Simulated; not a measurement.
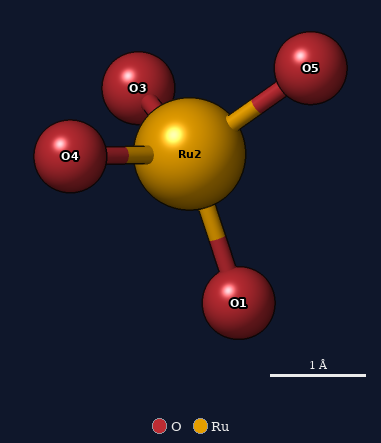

*The input geometry (ball-and-stick view, seen at a tilt; atoms are numbered from 1 in the order of the input). Sticks mark near contacts.*

Bond lengths as drawn: O–Ru 1.68 Å.

**Single-point calculation, with input and output: RuO4**

- system: RuO4
- method: wB97M-V/def2-SVP, RKS, core potentials def2-SVP

The geometry was optimised with B3LYP/def2-SVP.

Input file
```yaml
crystal:
  periodic: [false, false, false]
  atoms:
    - {symbol: O, position_ang: [-0.847860, -0.289419, 1.419720]}
    - {symbol: Ru, position_ang: [0.000000, -0.000000, 0.000000]}
    - {symbol: O, position_ang: [1.412453, -0.907304, -0.003130]}
    - {symbol: O, position_ang: [-0.947268, -0.434744, -1.316024]}
    - {symbol: O, position_ang: [0.382675, 1.631467, -0.100567]}
basis:
  gaussian: {orbitals: def2-SVP}
hamiltonian: {xc: {name: wB97M-V}}
```

Machine: 1 thread of Arm Neoverse V2, 24 GiB of memory available, shared host.

Launched with:
```bash
dft run in.yaml --threads 1 --pin off --max-ram 3480MiB --events-out events.jsonl --progress --plain --runs-dir runs
```

What the program printed
```
Functional definition: wB97M-V
  name "wB97M-V"
  parameter omega = 0.3/bohr
  parameter cx = 0.15
  parameter cx01 = 1.007
  parameter cx10 = 0.259
  parameter css00 = 0.443
  parameter css04 = -1.437
  parameter css10 = -4.535
  parameter css20 = -3.390
  parameter css43 = 4.278
  parameter cos00 = 1.000
  parameter cos10 = 1.358
  parameter cos20 = 2.924
  parameter cos21 = -8.812
  parameter cos60 = -1.390
  parameter cos61 = 9.142
  parameter b = 6.0
  parameter c = 0.01
  gx(w, u) = 1 - cx + cx01*u + cx10*w
  gss(w, u) = css00 + css04*u^4 + css10*w + css20*w^2 + css43*w^4*u^3
  gos(w, u) = cos00 + cos10*w + (cos20 + cos21*u)*w^2 + (cos60 + cos61*u)*w^6
  exchange = spin_sum(e_x_unif_sr(omega)*gx(b97_w, b97_u_x)) + cx*exact_x_sr(omega) + exact_x_lr(omega)
  correlation = spin_sum(e_c_pw_mod_same_spin*gss(b97_w, b97_u_same))
      + integral(e_c_pw_mod_opposite_spin*gos(b97_w_opposite, b97_u_opposite)) + vv10(b, c)
887 factors; their error is unknown
168 factors; integrals over basis functions are off by at most 1.0e-5 eV
mean field evaluation 1: about -10731.7156 eV, gradient 1.2e2 eV
mean field evaluation 2: about -10647.4665 eV, gradient 2.4e2 eV
mean field evaluation 4: about -10755.0326 eV, gradient 3.5e0 eV
mean field evaluation 8: about -10755.0457 eV, gradient 1.7e-1 eV
mean field evaluation 16: about -10755.0811 eV, gradient 5.9e-5 eV
mean field -10755.08108003 eV, -395.2419396355 hartree, gradient 3.1e-5 eV, S^2 0.000000; 0 other end points of the search recorded, 0 dependent functions left out
reference -10755.08115746 eV, -395.2419424807 hartree; 24, 24 occupied and 63, 63 virtual orbitals, 887 factors
Total energy: -10755.08115746 eV, -395.2419424807 hartree
```

Results in brief

```json
{"quantity": "outcome", "value": "converged"}
{"quantity": "total energy", "value": "−395.241942 hartree"}
{"quantity": "basis functions", "value": "87"}
{"quantity": "SCF solution under orbital rotations", "value": "stable"}
{"quantity": "wall time", "value": "10 s"}
{"quantity": "peak memory", "value": "0.25 GiB"}
```
